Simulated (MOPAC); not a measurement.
# Geometry relaxation, with input and output: C$_{2}$H$_{3}$Al (part 1 of 2)

System: C$_{2}$H$_{3}$Al, SMILES C#[C][AlH2].
Method: MNDO, closed shell (MOPAC 23.2.5).

The atoms were displaced at random from an optimised geometry.

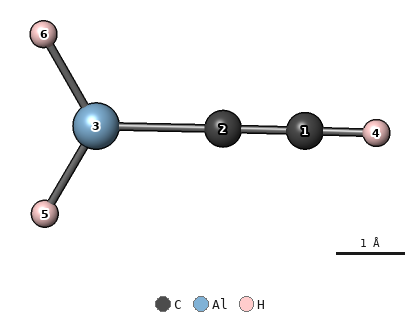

The structure as given in the input (ball-and-stick view, seen at a tilt; atoms are numbered from 1 in the order of the input). Sticks mark near contacts. Bond lengths as drawn: Al–C 1.89 Å, Al–H 1.57 to 1.60 Å, C–C 1.22 Å and C–H 1.07 Å.

## Summary

```tsv
quantity	value
outcome	converged
total energy	−12.641980 hartree
dispersion energy	0.000000 hartree
heat of formation	51.76 kcal/mol
basis functions	15
largest force	0.000 eV/Å
HOMO	−10.38 eV
LUMO	0.09 eV
dipole moment	0.81 D
hardware	1 thread of Intel Xeon (Granite Rapids), 64 GiB of memory available, shared host
peak memory	0.07 GiB
```

MOPAC's energies along a path are heats of formation.

## Input file (calc.mop)
```
MNDO CYCLES=300 GNORM=0.02 DISP GRADIENTS EF BONDS AUX(PRECISION=6) THREADS=1
C2H3Al

C     -0.783112    -1.642027    -0.300259
C     -0.262652    -0.559418    -0.105048
Al     0.567793     1.111956     0.189523
H     -1.272627    -2.572329    -0.475727
H      1.345867     1.804996    -0.980865
H      0.438009     1.794470     1.630105
```

Launched with:
```bash
mopac calc.mop
```

## What the program printed
```
MOPAC v23.2.5
MNDO CALCULATION RESULTS

 *  MNDO       - The MNDO Hamiltonian to be used
 *  EF         - USE EF ROUTINE FOR MINIMUM SEARCH
 *  THREADS=1  - MULTI-THREADING NOT USED
 *  CYCLES=    - DO A MAXIMUM OF 300 STEPS
 *  GNORM      - EXIT WHEN GRADIENT NORM DROPS BELOW 0.020
 *  AUX        - OUTPUT AUXILIARY INFORMATION
 *  GRADIENTS  - ALL GRADIENTS TO BE PRINTED
 *  DISP       - PRINT DISPERSION AND HYDROGEN BOND ENERGIES
 *  BONDS      - FINAL BOND-ORDER MATRIX TO BE PRINTED
MNDO CYCLES=300 GNORM=0.02 DISP GRADIENTS EF BONDS AUX(PRECISION=6) THREADS=1
 C2H3Al

   ATOM   CHEMICAL          X               Y               Z
  NUMBER   SYMBOL      (ANGSTROMS)     (ANGSTROMS)     (ANGSTROMS)

     1       C         -0.78311200  *  -1.64202700  *  -0.30025900  *
     2       C         -0.26265200  *  -0.55941800  *  -0.10504800  *
     3      Al          0.56779300  *   1.11195600  *   0.18952300  *
     4       H         -1.27262700  *  -2.57232900  *  -0.47572700  *
     5       H          1.34586700  *   1.80499600  *  -0.98086500  *
     6       H          0.43800900  *   1.79447000  *   1.63010500  *

          CARTESIAN COORDINATES

    NO.       ATOM           X           Y           Z

     1         C         -0.7831     -1.6420     -0.3003
     2         C         -0.2627     -0.5594     -0.1050
     3        Al          0.5678      1.1120      0.1895
     4         H         -1.2726     -2.5723     -0.4757
     5         H          1.3459      1.8050     -0.9809
     6         H          0.4380      1.7945      1.6301

           Empirical Formula: C2 H3 Al  =     6 atoms

      MOLECULAR POINT GROUP   :   C2v

      RHF CALCULATION, NO. OF DOUBLY OCCUPIED LEVELS = 7

          Geometry optimization using EF

          DIAGONAL MATRIX USED AS START HESSIAN
```

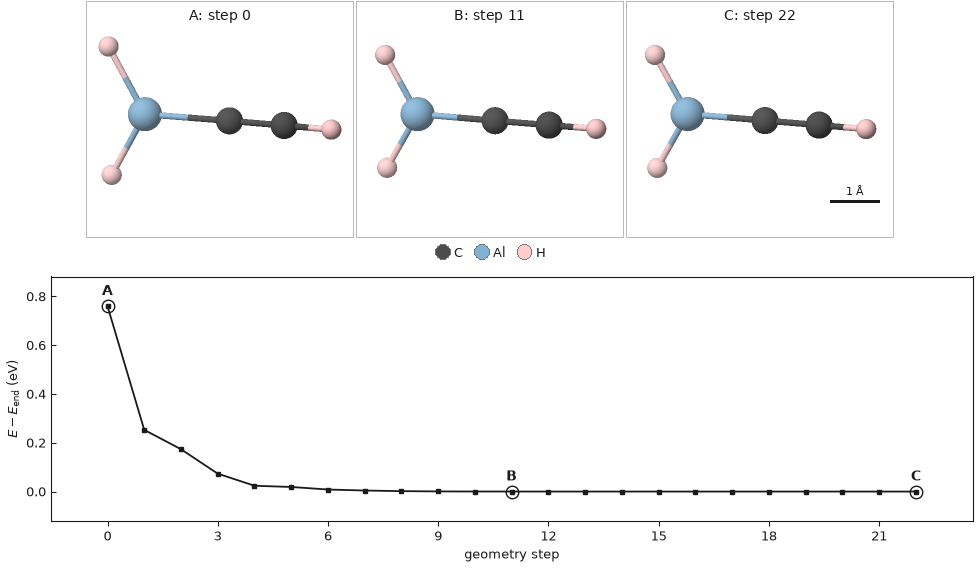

Frames of the relaxation (ball-and-stick view, seen at a tilt) above the curves, on which the letters mark them (steps are counted from 0).

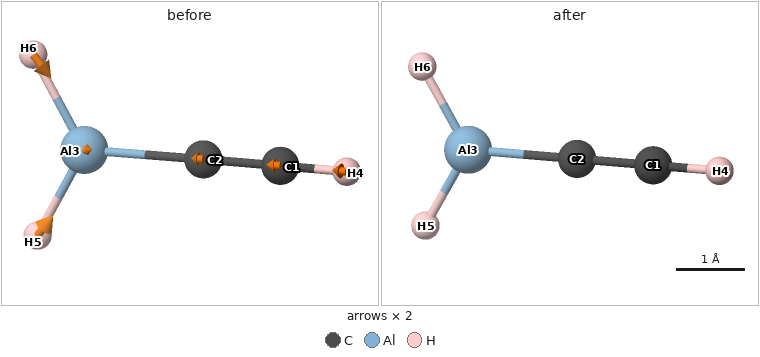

Before (left) and after (right) the relaxation, at one scale (ball-and-stick view, seen at a tilt). The orange arrows give the displacements, magnified 2 times. After 22 geometry steps the energy has fallen by 0.760 eV. The largest force component goes from 2.2 to 0.00037 eV/Å. H6 moves most after the best rigid fit: 0.22 Å. By element the largest moves are H 0.22 Å, C 0.11 Å, Al 0.06 Å. Distances before and after: Al3–H6 1.599 → 1.403 Å, Al3–H5 1.567 → 1.403 Å, C2–Al3 1.889 → 1.729 Å, C1–H4 1.066 → 1.052 Å. Among the angles that change: C2–C1–H4 177.9° → 180.0°. (Atoms are counted from 1 in the order of the input.)

```
 CYCLE:     1 TIME:   0.000 TIME LEFT:  2.00D  GRAD.:    92.638 HEAT:  69.28259
 CYCLE:     2 TIME:   0.000 TIME LEFT:  2.00D  GRAD.:   108.303 HEAT:  57.58748
 CYCLE:     3 TIME:   0.000 TIME LEFT:  2.00D  GRAD.:    98.452 HEAT:  55.75763
 CYCLE:     4 TIME:   0.000 TIME LEFT:  2.00D  GRAD.:    29.138 HEAT:  53.44971
 CYCLE:     5 TIME:   0.000 TIME LEFT:  2.00D  GRAD.:    21.846 HEAT:  52.30573
 CYCLE:     6 TIME:   0.000 TIME LEFT:  2.00D  GRAD.:    25.089 HEAT:  52.18994
 CYCLE:     7 TIME:   0.000 TIME LEFT:  2.00D  GRAD.:    10.703 HEAT:  51.94844
 CYCLE:     8 TIME:   0.008 TIME LEFT:  2.00D  GRAD.:     6.606 HEAT:  51.85459
 CYCLE:     9 TIME:   0.000 TIME LEFT:  2.00D  GRAD.:     8.013 HEAT:  51.79577
 CYCLE:    10 TIME:   0.000 TIME LEFT:  2.00D  GRAD.:     4.002 HEAT:  51.76996
 CYCLE:    11 TIME:   0.000 TIME LEFT:  2.00D  GRAD.:     1.473 HEAT:  51.76132
 CYCLE:    12 TIME:   0.000 TIME LEFT:  2.00D  GRAD.:     1.035 HEAT:  51.75932
 CYCLE:    13 TIME:   0.000 TIME LEFT:  2.00D  GRAD.:     0.629 HEAT:  51.75735
 CYCLE:    14 TIME:   0.000 TIME LEFT:  2.00D  GRAD.:     0.463 HEAT:  51.75697
 CYCLE:    15 TIME:   0.000 TIME LEFT:  2.00D  GRAD.:     0.280 HEAT:  51.75664
 CYCLE:    16 TIME:   0.000 TIME LEFT:  2.00D  GRAD.:     0.139 HEAT:  51.75654
 CYCLE:    17 TIME:   0.000 TIME LEFT:  2.00D  GRAD.:     0.088 HEAT:  51.75653
 CYCLE:    18 TIME:   0.000 TIME LEFT:  2.00D  GRAD.:     0.085 HEAT:  51.75651
 CYCLE:    19 TIME:   0.000 TIME LEFT:  2.00D  GRAD.:     0.110 HEAT:  51.75648
 CYCLE:    20 TIME:   0.000 TIME LEFT:  2.00D  GRAD.:     0.095 HEAT:  51.75646
 CYCLE:    21 TIME:   0.000 TIME LEFT:  2.00D  GRAD.:     0.032 HEAT:  51.75644
 CYCLE:    22 TIME:   0.000 TIME LEFT:  2.00D  GRAD.:     0.029 HEAT:  51.75644
 CYCLE:    23 TIME:   0.000 TIME LEFT:  2.00D  GRAD.:     0.018 HEAT:  51.75644

     GRADIENT =  0.01802 IS LESS THAN CUTOFF =  0.02000

 -------------------------------------------------------------------------------
 MNDO CYCLES=300 GNORM=0.02 DISP GRADIENTS EF BONDS AUX(PRECISION=6) THREADS=1
 C2H3Al

     GEOMETRY OPTIMISED USING EIGENVECTOR FOLLOWING (EF).
     SCF FIELD WAS ACHIEVED

                              MNDO CALCULATION

          FINAL HEAT OF FORMATION =         51.75644 KCAL/MOL =     216.54895 KJ/MOL

          TOTAL ENERGY            =      -7932.96235 KCAL/MOL = ELECTRONIC ENERGY + CORE-CORE REPULSION
          ENERGY OF ATOMS         =       7984.71879 KCAL/MOL
                              SUM =         51.75644 KCAL/MOL
          DISPERSION ENERGY       =          0.00000 KCAL/MOL
                              SUM =         51.75644 KCAL/MOL = FINAL HEAT OF FORMATION

          TOTAL ENERGY            =       -344.00581 EV
          ELECTRONIC ENERGY       =       -827.25576 EV
          CORE-CORE REPULSION     =        483.24995 EV
          COSMO AREA              =        104.18 SQUARE ANGSTROMS
          COSMO VOLUME            =         89.64 CUBIC ANGSTROMS

          GRADIENT NORM           =          0.01802          =       0.00736 PER ATOM
          IONIZATION POTENTIAL    =         10.377581 EV
          HOMO LUMO ENERGIES (EV) =        -10.378  0.094
          NO. OF FILLED LEVELS    =          7
          MOLECULAR WEIGHT        =         54.0272         POINT GROUP:  C2v

          MOLECULAR DIMENSIONS (Angstroms)

            Atom       Atom       Distance
            H     5    H     4     4.84534
            H     6    H     5     2.35251
            H     4    C     2     0.00051

          SCF CALCULATIONS        =         27

          WALL-CLOCK TIME         =      0.016 SECONDS
          COMPUTATION TIME        =      0.014 SECONDS

       FINAL  POINT  AND  DERIVATIVES

   PARAMETER     ATOM    TYPE            VALUE        GRADIENT
      1          1  C    CARTESIAN X    -0.750846      0.005367  KCAL/ANGSTROM
      2          1  C    CARTESIAN Y    -1.557070     -0.002186  KCAL/ANGSTROM
      3          1  C    CARTESIAN Z    -0.286195      0.000803  KCAL/ANGSTROM
      4          2  C    CARTESIAN X    -0.223923      0.008467  KCAL/ANGSTROM
      5          2  C    CARTESIAN Y    -0.487891      0.001196  KCAL/ANGSTROM
      6          2  C    CARTESIAN Z    -0.094117     -0.005855  KCAL/ANGSTROM
      7          3 Al    CARTESIAN X     0.530014      0.004130  KCAL/ANGSTROM
      8          3 Al    CARTESIAN Y     1.043438     -0.001266  KCAL/ANGSTROM
      9          3 Al    CARTESIAN Z     0.180955      0.004825  KCAL/ANGSTROM
     10          4  H    CARTESIAN X    -1.210032     -0.006092  KCAL/ANGSTROM
     11          4  H    CARTESIAN Y    -2.489038     -0.000960  KCAL/ANGSTROM
     12          4  H    CARTESIAN Z    -0.453486      0.001783  KCAL/ANGSTROM
     13          5  H    CARTESIAN X     1.237034     -0.003683  KCAL/ANGSTROM
     14          5  H    CARTESIAN Y     1.673713      0.004151  KCAL/ANGSTROM
     15          5  H    CARTESIAN Z    -0.854403     -0.000659  KCAL/ANGSTROM
     16          6  H    CARTESIAN X     0.434639     -0.008189  KCAL/ANGSTROM
     17          6  H    CARTESIAN Y     1.656776     -0.000936  KCAL/ANGSTROM
     18          6  H    CARTESIAN Z     1.439448     -0.000897  KCAL/ANGSTROM

   ATOM   CHEMICAL          X               Y               Z
  NUMBER   SYMBOL      (ANGSTROMS)     (ANGSTROMS)     (ANGSTROMS)

     1       C         -0.75084638  *  -1.55707001  *  -0.28619543  *
     2       C         -0.22392325  *  -0.48789056  *  -0.09411740  *
     3      Al          0.53001358  *   1.04343788  *   0.18095545  *
     4       H         -1.21003247  *  -2.48903760  *  -0.45348624  *
     5       H          1.23703385  *   1.67371321  *  -0.85440275  *
     6       H          0.43463929  *   1.65677592  *   1.43944846  *

                             CARTESIAN COORDINATES

   1    C       -0.750846380    -1.557070010    -0.286195432
   2    C       -0.223923247    -0.487890560    -0.094117401
   3   Al        0.530013578     1.043437877     0.180955448
   4    H       -1.210032468    -2.489037601    -0.453486237
   5    H        1.237033848     1.673713212    -0.854402751
   6    H        0.434639288     1.656775924     1.439448455

           Empirical Formula: C2 H3 Al  =     6 atoms

      MOLECULAR POINT GROUP   :   C2v

                  EIGENVALUES
 -34.86126 -20.14949 -15.05940 -12.59538 -11.89226 -10.88445 -10.37758   0.09383
   1.78669   1.98604   2.54108   4.19383   4.25650   5.10571   7.91325

              NET ATOMIC CHARGES AND DIPOLE CONTRIBUTIONS

  ATOM NO.   TYPE          CHARGE      No. of ELECS.   s-Pop       p-Pop
    1          C          -0.132658        4.1327     1.25334     2.87932
    2          C          -0.354890        4.3549     1.31682     3.03807
    3         Al           0.875912        2.1241     0.89941     1.22468
    4          H           0.143702        0.8563     0.85630
    5          H          -0.266036        1.2660     1.26604
    6          H          -0.266030        1.2660     1.26603
 DIPOLE           X         Y         Z       TOTAL
 POINT-CHG.     0.119     0.240     0.044     0.271
 HYBRID        -0.471    -0.957    -0.172     1.080
 SUM           -0.352    -0.717    -0.128     0.809

          ATOMIC ORBITAL ELECTRON POPULATIONS

     Atom    s        px        py        pz
    1  C   1.25334   0.94155   0.93226   1.00552
    2  C   1.31682   1.01835   1.03400   0.98572
    3 Al   0.89941   0.20816   0.45555   0.56097
    4  H   0.85630
    5  H   1.26604
    6  H   1.26603

          BONDING CONTRIBUTION OF EACH M.O.

  1.7071  1.7941  1.9759  1.8700  1.9468  2.0897  1.9240 -0.4115 -2.1610 -1.9783
 -1.6782 -1.6336 -1.6335 -1.8926 -1.9188

            (VALENCIES)   BOND ORDERS

     1  C     (3.919)     2  C 2.898     4  H 0.948     3 Al 0.056

     2  C     (3.818)     1  C 2.898     3 Al 0.878     4  H 0.025

     3 Al     (2.734)     5  H 0.897     6  H 0.897     2  C 0.878     1  C 0.056

     4  H     (0.979)     1  C 0.948     2  C 0.025

     5  H     (0.929)     3 Al 0.897     6  H 0.017

     6  H     (0.929)     3 Al 0.897     5  H 0.017

 *                    *
 * JOB ENDED NORMALLY *
 *                    *

 TOTAL JOB TIME:             0.02 SECONDS

 == MOPAC DONE ==
```
